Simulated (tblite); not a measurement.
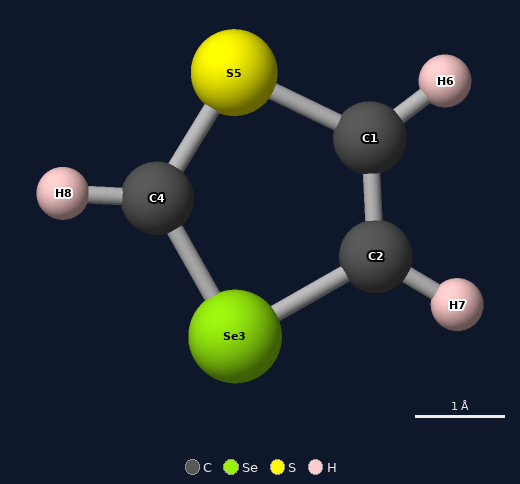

*The starting structure (ball-and-stick view, seen on its broad side; atoms are numbered from 1 in the order of the input).*

Bond lengths as drawn: C–C 1.35 Å, C–H 1.08 Å, C–S 1.68 to 1.72 Å and C–Se 1.80 to 1.85 Å.

## Geometry relaxation of C3H3SSe (charge +2)

The run: geometry relaxation of C3H3SSe, charge +2, multiplicity 2. Method and program: IPEA1-xTB, R-SCC, ddCPCM solvent (tblite 0.8.0).

The geometry comes from this level: GFN2-xTB.

## Log
```
step      energy/Eh       max grad     grad norm
   0    -15.124242396    3.412e-02    7.019e-02
   1    -15.127008817    1.408e-02    3.285e-02
   2    -15.127602821    8.707e-03    1.645e-02
   3    -15.127957421    6.632e-03    1.385e-02
   4    -15.128308944    8.241e-03    1.274e-02
   5    -15.128546304    4.682e-03    9.887e-03
   6    -15.128608322    2.935e-03    5.007e-03
   7    -15.128624080    9.994e-04    1.433e-03
   8    -15.128626737    8.995e-04    1.385e-03
   9    -15.128635084    8.829e-04    1.520e-03
  10    -15.128636907    1.028e-03    1.683e-03
  11    -15.128639073    3.126e-04    6.962e-04
  12    -15.128639780    1.963e-04    3.981e-04
converged: True - CONVERGENCE: NORM OF PROJECTED GRADIENT <= PGTOL
final geometry (angstrom)
C      0.239764     0.954606     0.552573
C      1.181420     0.014405     0.197242
Se     0.547893    -1.443094    -0.683282
C     -1.212794    -0.809788    -0.630819
S     -1.387604     0.649393     0.121020
H      0.442029     1.875442     1.078622
H      2.233436     0.106709     0.415346
H     -2.044143    -1.347663    -1.050701
Total energy: -15.12863978 Eh
HOMO -17.5390 eV
LUMO -13.9396 eV, gap 3.5995 eV
dipole: 2.2385 D, components -0.7873 -1.7920 -1.0862
Charges: C1=+0.1431 C2=+0.1179 Se3=+0.5154 C4=+0.1621 S5=+0.3719 H6=+0.2262 H7=+0.2182 H8=+0.2452
```

## Trajectory as extended XYZ (Å, eV, eV/Å), 13 frames, from step=0 to step=12
```
8
Properties=species:S:1:pos:R:3:forces:R:3 step=0 energy=-411.55160
C     0.2343    0.9478    0.5446   -1.5684   1.1598   0.4020
C     1.1484    0.0211    0.1975    1.2321  -1.3288  -0.5230
Se    0.5214   -1.4700   -0.6993    1.0384   0.2027   0.2817
C    -1.1566   -0.8116   -0.6204   -1.7545   0.0881  -0.2580
S    -1.4095    0.6701    0.1285    1.0307  -0.2263   0.0298
H     0.4652    1.8603    1.0695   -0.0541   0.1466   0.0727
H     2.1996    0.1155    0.4192    0.0490  -0.0555  -0.0318
H    -2.0029   -1.3333   -1.0396    0.0269   0.0134   0.0266
8
Properties=species:S:1:pos:R:3:forces:R:3 step=1 energy=-411.62688
C     0.2148    0.9622    0.5496    0.2971  -0.6709  -0.2823
C     1.1637    0.0046    0.1910   -0.7240   0.0667  -0.0972
Se    0.5343   -1.4675   -0.6958    0.4261   0.3440   0.2528
C    -1.1783   -0.8105   -0.6237   -0.1545   0.2797   0.1084
S    -1.3967    0.6673    0.1288    0.2730  -0.1122  -0.0205
H     0.4646    1.8622    1.0704   -0.0175   0.4485   0.2427
H     2.2002    0.1148    0.4188    0.5252  -0.0060   0.0730
H    -2.0025   -1.3331   -1.0393   -0.6256  -0.3498  -0.2767
8
Properties=species:S:1:pos:R:3:forces:R:3 step=2 energy=-411.64304
C     0.2150    0.9580    0.5477    0.4477  -0.1383   0.0217
C     1.1591    0.0031    0.1894   -0.0158   0.1386   0.0598
Se    0.5398   -1.4641   -0.6931    0.2235   0.2017   0.1448
C    -1.1825   -0.8078   -0.6231   -0.2217   0.0756  -0.0131
S    -1.3927    0.6659    0.1287   -0.0046  -0.1093  -0.0622
H     0.4643    1.8664    1.0727   -0.0992   0.0922   0.0406
H     2.2050    0.1147    0.4194    0.0954  -0.0426  -0.0184
H    -2.0081   -1.3362   -1.0417   -0.4253  -0.2179  -0.1732
8
Properties=species:S:1:pos:R:3:forces:R:3 step=3 energy=-411.65269
C     0.2205    0.9557    0.5478    0.3410   0.1109   0.1312
C     1.1586    0.0035    0.1893    0.3401   0.1587   0.1319
Se    0.5458   -1.4598   -0.6898    0.0322   0.0922   0.0546
C    -1.1887   -0.8058   -0.6233   -0.2753  -0.0684  -0.0977
S    -1.3905    0.6636    0.1278   -0.0928  -0.1189  -0.0804
H     0.4627    1.8693    1.0741   -0.1086  -0.0461  -0.0328
H     2.2080    0.1140    0.4193   -0.0346  -0.0519  -0.0453
H    -2.0163   -1.3405   -1.0451   -0.2019  -0.0766  -0.0615
8
Properties=species:S:1:pos:R:3:forces:R:3 step=4 energy=-411.66226
C     0.2308    0.9541    0.5494    0.0786   0.2497   0.1527
C     1.1632    0.0068    0.1913    0.4238   0.1009   0.1196
Se    0.5524   -1.4535   -0.6853   -0.1886   0.0139  -0.0256
C    -1.2009   -0.8049   -0.6255   -0.1314  -0.1300  -0.1017
S    -1.3890    0.6587    0.1253   -0.0843  -0.1107  -0.0727
H     0.4593    1.8726    1.0756   -0.0878  -0.1057  -0.0587
H     2.2123    0.1123    0.4187    0.0338  -0.0371  -0.0265
H    -2.0281   -1.3460   -1.0495   -0.0440   0.0189   0.0130
8
Properties=species:S:1:pos:R:3:forces:R:3 step=5 energy=-411.66872
C     0.2378    0.9565    0.5526   -0.0170  -0.0039  -0.0076
C     1.1727    0.0119    0.1952    0.2407   0.0637   0.0754
Se    0.5496   -1.4469   -0.6824   -0.0840  -0.0055  -0.0244
C    -1.2096   -0.8066   -0.6287   -0.1911  -0.2390  -0.1605
S    -1.3879    0.6511    0.1213   -0.0464   0.0566   0.0250
H     0.4546    1.8747    1.0768   -0.0472   0.0212   0.0171
H     2.2239    0.1104    0.4188   -0.0105  -0.0272  -0.0278
H    -2.0410   -1.3510   -1.0536    0.1555   0.1341   0.1029
8
Properties=species:S:1:pos:R:3:forces:R:3 step=6 energy=-411.67040
C     0.2401    0.9553    0.5526   -0.0697   0.1263   0.0523
C     1.1770    0.0145    0.1972    0.1509  -0.0508   0.0001
Se    0.5481   -1.4445   -0.6815   -0.0534  -0.0020  -0.0195
C    -1.2146   -0.8103   -0.6317    0.0410   0.0199   0.0189
S    -1.3878    0.6499    0.1207   -0.0141  -0.0316  -0.0169
H     0.4525    1.8766    1.0779   -0.0616  -0.0644  -0.0312
H     2.2281    0.1095    0.4185    0.0089  -0.0169  -0.0184
H    -2.0434   -1.3510   -1.0536   -0.0019   0.0196   0.0147
8
Properties=species:S:1:pos:R:3:forces:R:3 step=7 energy=-411.67083
C     0.2394    0.9563    0.5530   -0.0030  -0.0086  -0.0079
C     1.1792    0.0146    0.1976    0.0070  -0.0081  -0.0014
Se    0.5464   -1.4439   -0.6817    0.0090   0.0035  -0.0071
C    -1.2144   -0.8108   -0.6320    0.0137   0.0142   0.0123
S    -1.3879    0.6491    0.1203   -0.0043   0.0027   0.0031
H     0.4513    1.8764    1.0778   -0.0514  -0.0124  -0.0024
H     2.2301    0.1091    0.4184    0.0212  -0.0132  -0.0138
H    -2.0442   -1.3508   -1.0535    0.0078   0.0219   0.0171
8
Properties=species:S:1:pos:R:3:forces:R:3 step=8 energy=-411.67091
C     0.2393    0.9563    0.5529    0.0057  -0.0249  -0.0135
C     1.1796    0.0145    0.1977   -0.0073  -0.0019  -0.0020
Se    0.5463   -1.4439   -0.6818    0.0185   0.0041  -0.0048
C    -1.2142   -0.8107   -0.6319    0.0100   0.0155   0.0122
S    -1.3880    0.6492    0.1203   -0.0003   0.0053   0.0050
H     0.4505    1.8762    1.0778   -0.0462  -0.0029   0.0029
H     2.2306    0.1089    0.4182    0.0168  -0.0121  -0.0134
H    -2.0440   -1.3504   -1.0532    0.0029   0.0169   0.0137
8
Properties=species:S:1:pos:R:3:forces:R:3 step=9 energy=-411.67113
C     0.2390    0.9555    0.5524    0.0284  -0.0305  -0.0055
C     1.1810    0.0143    0.1978   -0.0454   0.0088  -0.0093
Se    0.5465   -1.4435   -0.6824    0.0291   0.0040  -0.0010
C    -1.2132   -0.8101   -0.6312   -0.0014   0.0009   0.0012
S    -1.3883    0.6493    0.1205    0.0087   0.0109   0.0089
H     0.4464    1.8756    1.0778   -0.0242   0.0074   0.0090
H     2.2324    0.1078    0.4171    0.0104  -0.0043  -0.0083
H    -2.0437   -1.3488   -1.0519   -0.0056   0.0028   0.0050
8
Properties=species:S:1:pos:R:3:forces:R:3 step=10 energy=-411.67118
C     0.2394    0.9555    0.5526    0.0013  -0.0529  -0.0218
C     1.1809    0.0142    0.1975    0.0010   0.0180   0.0026
Se    0.5470   -1.4433   -0.6827    0.0157  -0.0018  -0.0058
C    -1.2131   -0.8102   -0.6311    0.0106   0.0179   0.0119
S    -1.3881    0.6494    0.1207    0.0152  -0.0026   0.0034
H     0.4445    1.8752    1.0779   -0.0067   0.0335   0.0254
H     2.2331    0.1074    0.4165   -0.0210  -0.0048  -0.0135
H    -2.0437   -1.3482   -1.0514   -0.0161  -0.0074  -0.0023
8
Properties=species:S:1:pos:R:3:forces:R:3 step=11 energy=-411.67124
C     0.2396    0.9548    0.5524    0.0022  -0.0150  -0.0007
C     1.1814    0.0143    0.1975   -0.0061   0.0077  -0.0052
Se    0.5475   -1.4431   -0.6831    0.0067  -0.0001  -0.0056
C    -1.2128   -0.8098   -0.6309    0.0032   0.0003   0.0008
S    -1.3879    0.6495    0.1209    0.0102  -0.0032   0.0028
H     0.4426    1.8753    1.0782    0.0003   0.0150   0.0161
H     2.2335    0.1068    0.4158   -0.0093   0.0003  -0.0084
H    -2.0439   -1.3477   -1.0509   -0.0072  -0.0051   0.0002
8
Properties=species:S:1:pos:R:3:forces:R:3 step=12 energy=-411.67126
C     0.2398    0.9546    0.5526   -0.0015   0.0039   0.0069
C     1.1814    0.0144    0.1972   -0.0001   0.0034  -0.0051
Se    0.5479   -1.4431   -0.6833   -0.0015   0.0003  -0.0069
C    -1.2128   -0.8098   -0.6308    0.0032  -0.0047  -0.0018
S    -1.3876    0.6494    0.1210    0.0034  -0.0046   0.0019
H     0.4420    1.8754    1.0786    0.0020   0.0026   0.0101
H     2.2334    0.1067    0.4153   -0.0036   0.0019  -0.0070
H    -2.0441   -1.3477   -1.0507   -0.0021  -0.0027   0.0020
```

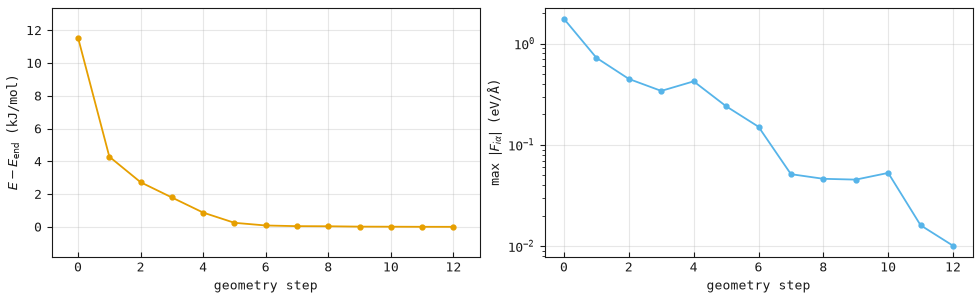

*Progress of the relaxation, step by step (steps are counted from 0).*

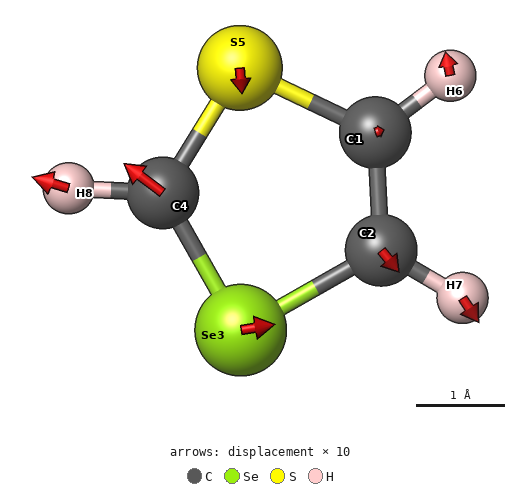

*The starting structure with the displacements as red arrows, magnified 10 times (ball-and-stick view, seen at a tilt). The two geometries are laid on each other by the best rigid fit.*

C4 moves most after the best rigid fit: 0.057 Å. By element the largest moves are C 0.057 Å, H 0.045 Å, Se 0.041 Å, S 0.031 Å. Distances before and after: Se3–C4 1.804 → 1.872 Å, C2–Se3 1.850 → 1.817 Å, C1–C2 1.347 → 1.377 Å, C4–S5 1.679 → 1.651 Å. Among the angles that change: Se3–C4–S5 118.8° → 114.3°, C1–S5–C4 96.1° → 99.9°, S5–C4–H8 118.8° → 122.5°. After 12 geometry steps the energy has fallen by 11.5 kJ/mol. Largest force component: 1.8 eV/Å at the start, 0.01 eV/Å at the end. (Atoms are counted from 1 in the order of the input.)

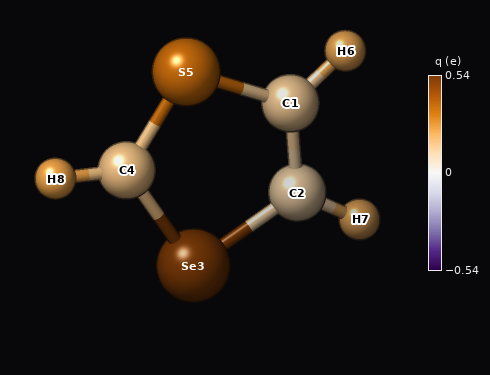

*Mulliken charges, as the colour of each atom (ball-and-stick view, seen at a tilt; atoms are numbered from 1 in the order of the input).*

By element: C +0.12 to +0.16, Se +0.52, S +0.37 and H +0.22 to +0.25 e.

This output came from the following input.

## Input (script.py)
```python
import json
import numpy as np
from tblite.interface import Calculator
from tblite.interface import symbols_to_numbers
from scipy.optimize import minimize

symbols = list(map(str, np.loadtxt("molecule.xyz", skiprows=2, usecols=0, dtype=str, ndmin=1)))
numbers = np.array(symbols_to_numbers(symbols))
positions = np.loadtxt("molecule.xyz", skiprows=2, usecols=(1, 2, 3), ndmin=2) / 0.529177210903

calc = Calculator("IPEA1-xTB", numbers, positions, charge=2, uhf=1)
calc.set("verbosity", 0)
calc.add("ddX-solvation", 2.0, "cpcm")
last, frames, energies, grads = [None], [], [], []

def fun(x):
    calc.update(x.reshape(-1, 3))
    last[0] = calc.singlepoint(last[0])
    return float(last[0].get('energy')), last[0].get('gradient').ravel()

def show(x):
    e, g = fun(x)
    frames.append(x.reshape(-1, 3).tolist())
    energies.append(e)
    grads.append(g.reshape(-1, 3).tolist())
    print(f"{len(energies) - 1:4d} {e:16.9f} {np.abs(g).max():12.3e} {np.linalg.norm(g):12.3e}")

print("step      energy/Eh       max grad     grad norm")
show(positions.ravel())
opt = minimize(fun, positions.ravel(), jac=True, method="L-BFGS-B", callback=show, options={"gtol": 0.0003, "maxiter": 200})
print("converged:", opt.success, "-", opt.message)
fun(opt.x)
wfn = last[0]
final = opt.x.reshape(-1, 3)
print("final geometry (angstrom)")
for s, p in zip(symbols, final * 0.529177210903):
    print(f"{s:<2} {p[0]:12.6f} {p[1]:12.6f} {p[2]:12.6f}")
print(f"Total energy: {wfn.get('energy'):.8f} Eh")
eps = np.atleast_2d(wfn.get("orbital-energies")) * 27.211386
occ = np.atleast_2d(wfn.get("orbital-occupations"))
filled = occ.sum(axis=0) if eps.shape[0] == 1 else occ[0]
homo = np.nonzero(filled > 0.5)[0].max()
print(f"HOMO {eps[0, homo]:.4f} eV")
if homo + 1 < eps.shape[1]:
    print(f"LUMO {eps[0, homo + 1]:.4f} eV, gap {eps[0, homo + 1] - eps[0, homo]:.4f} eV")
mu = wfn.get("dipole") * 2.541746
print(f"dipole: {np.linalg.norm(mu):.4f} D, components " + " ".join(f"{c:.4f}" for c in mu))
q = wfn.get("charges")
print("Charges:", " ".join(f"{s}{i + 1}={c:+.4f}" for i, (s, c) in enumerate(zip(symbols, q))))
out = {k: np.asarray(wfn.get(k)).tolist() for k in ("energy", "gradient", "charges", "dipole", "orbital-energies", "orbital-occupations")}
out.update(symbols=symbols, positions=(positions * 0.529177210903).tolist(), final=final.tolist(), frames=frames, step_energies=energies, grads=grads, success=bool(opt.success))
json.dump(out, open("results.json", "w"))
```

## File molecule.xyz
```
8

C      0.234270     0.947840     0.544620
C      1.148390     0.021070     0.197530
Se     0.521440    -1.470040    -0.699280
C     -1.156600    -0.811560    -0.620450
S     -1.409500     0.670080     0.128480
H      0.465250     1.860340     1.069500
H      2.199630     0.115530     0.419230
H     -2.002880    -1.333250    -1.039630
```

Run as:
```bash
python script.py
```

## Key numbers

| quantity | value |
| --- | --- |
| outcome | converged |
| total energy | −15.128640 hartree |
| basis functions | 39 |
| largest force | 0.011 eV/Å |
| hardware | 1 thread of Arm Neoverse V2, 24 GiB of memory available, shared host |
| wall time | 1.9 s |
| peak memory | 0.087 GiB |
